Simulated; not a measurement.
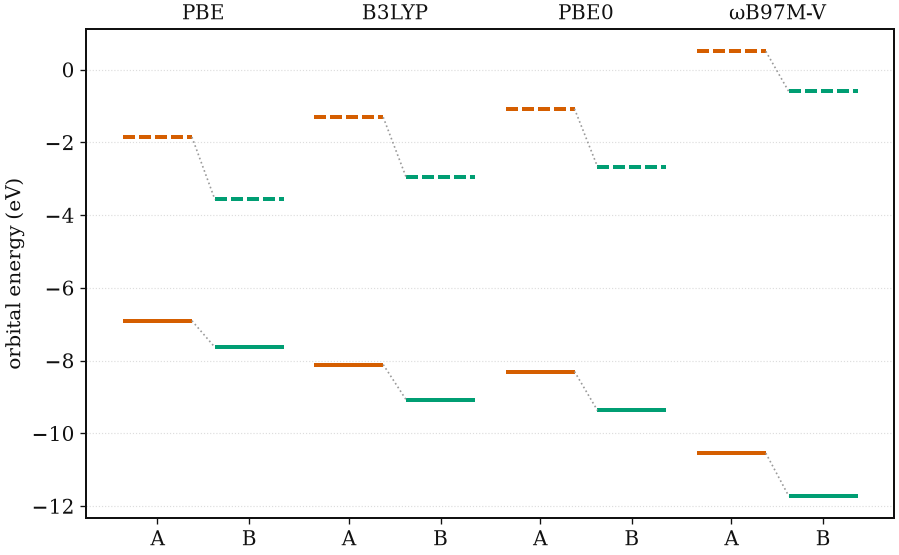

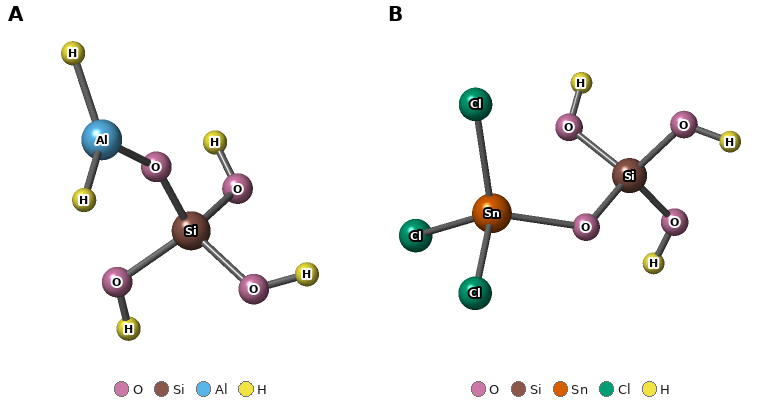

One change: A, AlSiH₅O₄ (SMILES O[Si](O)(O)[O][AlH2]), becomes B, SnSiH₃O₄Cl₃ (SMILES O[Si](O)(O)[O][Sn]([Cl])([Cl])[Cl]). AlH₂ on O is replaced by SnCl₃ (bound through Sn). HOMO (solid) and LUMO (dashed) computed in def2-TZVPP at PBE0-D4/def2-TZVP geometries, both minima by their frequencies, gas phase. Empty levels above zero depend strongly on the basis.

> What does the change do to HOMO and LUMO?

PBE: the HOMO falls by 0.73 eV, the LUMO falls by 1.72 eV, and the separation goes from 5.05 to 4.07 eV. B3LYP: the HOMO falls by 0.97 eV, the LUMO falls by 1.65 eV, and the separation goes from 6.80 to 6.12 eV. PBE0: the HOMO falls by 1.07 eV, the LUMO falls by 1.59 eV, and the separation goes from 7.22 to 6.71 eV. ωB97M-V: the HOMO falls by 1.18 eV, the LUMO falls by 1.11 eV, and the separation goes from 11.05 to 11.13 eV.

> Do the functionals agree on the effect?

They agree on the direction for both levels; the HOMO shift lies between −1.18 and −0.73 eV and the LUMO shift between −1.72 and −1.11 eV, while the separations themselves differ by up to 7.1 eV between functionals.

Known limits of this run: core potentials past krypton; spin-orbit coupling is left out, and with Sn it can shift these values; one conformer of each flexible molecule.
